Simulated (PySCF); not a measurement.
```xyz
8
charge -1, multiplicity 1
C    -0.9127   -0.2536   -0.0058
C     0.3610    0.4340    0.3795
C     1.5874    0.0373   -0.1211
N     2.6420   -0.3256   -0.5268
H    -1.4923    0.1985   -0.8553
H    -0.7131   -1.2958   -0.3155
H    -1.6455   -0.3236    0.8291
H     0.2970    1.4448    0.8016
```

What structure does this define?

Formula C₃H₄N⁻. Its SMILES string is `C[CH-]C#N`. It has no ring. Among its groups: nitrile. The point group is C1. Coordination, clear cases only: 1 C tetrahedral; 1 C linear.

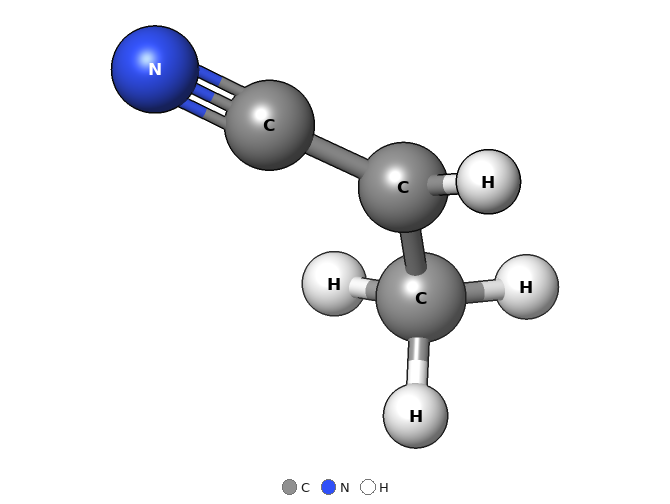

Figure made from data computed with PySCF.

The B3LYP/def2-TZVP indirect spin-spin coupling run behind this (8 atoms in its input) took 9 s (wall time) on one thread (processor not recorded).
